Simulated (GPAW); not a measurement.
# X-ray absorption near the Ti K edge of TiC

TiC (space group Fm3̄m, No. 225), a = 4.328 Å. Nearest to the absorbing atom are six C at 2.16 Å. The Ti K edge was computed with PBE in GPAW, from dipole transitions into the empty bands. One of the 16 atoms of the repeated cell carries a core hole, and the excited electron sits in the lowest empty state. Each line is drawn as a Gaussian of 0.94 eV full width that widens to 3.5 eV at 25 eV.

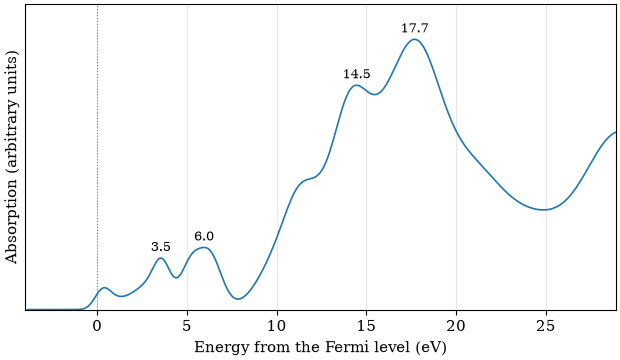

Since the electron starts in a 1s level, only empty states of p character at the Ti atom show. The curve peaks 17.7 eV above the Fermi level, with others at 0.4 eV, 3.5 eV, 6.0 eV and 14.5 eV. The weak maxima at 0.4 and 3.5 eV lie ahead of the main rise: p character mixed into the empty Ti 3d bands. Half of the greatest height is reached at 12.3 eV. Quadrupole transitions into the 3d states, which add to the pre-edge, are left out. Only 6.1 Å part a hole from its images, so a larger cell could change the shape somewhat.

Run times and hardware (GPAW, PBE, TiC, 16 atoms, k-mesh 5×5×5, cutoff 500 eV), all on 4 MPI ranks of Arm Neoverse V1, shared host:

| run | spectrum's k-mesh | empty bands | core hole | wall time |
| --- | --- | --- | --- | --- |
| SCF | – | – | – | 65 s |
| core-level spectrum | 6×6×6 | 125 | XCH | 1.9 min |
